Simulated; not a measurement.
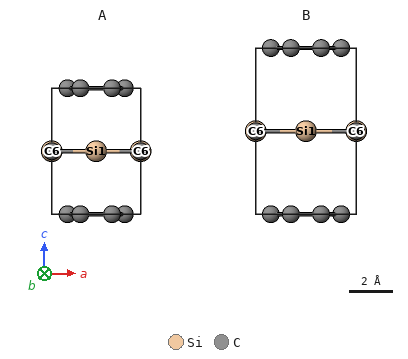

Two geometries of solid SiC5 (a generated structure, set up in Cmmm) (coarse preliminary run), drawn at one scale. One is the start of a relaxation, the other its converged end. Style: ball-and-stick. Shown: the conventional cell (2 times the calculation's cell), along the b axis. Lengths and directions refer to the drawn axes.

Theory: DFT PBE, scalar-relativistic, plane waves, PAW. Settings: plane-wave cutoff 420 eV; k-point mesh 6 × 6 × 4; occupations gaussian; smearing width 0.1 eV; collinear spin; cell and atoms relaxed; force threshold 0.04 eV/Å; at most 70 steps.

### Which of the two is the end point?

Structure B is the relaxed one. The largest moves relative to the cell, 0.18 Å, are those of C atoms. Si stays in place. The drawn cell changes as follows: a 4.166 → 4.713 Å (+13.1 %), b 6.565 → 4.709 Å (−28.3 %), c 5.906 → 7.789 Å (+31.9 %); the volume changes by +7.0 %. Some distances before and after: C–Si 3.283 → 2.354 Å, C–C 1.752 → 1.328 Å, C–Si 2.083 → 2.356 Å, C–C 1.637 → 1.417 Å. Bond angles that change, for instance: C–C–C 159.9° → 134.9°, C–C–C 110.1° → 135.1°. The space group (tolerance 0.01 Å) goes from Cmmm (No. 65) to P4/mmm (No. 123). Over 14 accepted moves (17 points after the start) the energy falls by 1123 meV per atom. Largest force component: 2.7 eV/Å at the start, 0.029 eV/Å at the end. Pressure: −28.17 GPa at the start and 0.12 GPa at the end. At 3 points the geometry stayed and the basis and grid were re-selected for the new cell (energy shift of 14.2 meV per atom at most each time). The program noted that the starting moments weren't kept. The run may lie on a higher electronic state than the lowest, so the end point isn't shown to be the ground-state structure. The run took 4.1 min on 1 thread of Intel(R) Xeon(R) Platinum 8259CL CPU @ 2.50GHz (Skylake/Cascade Lake) (shared host), peak memory 0.44 GiB.
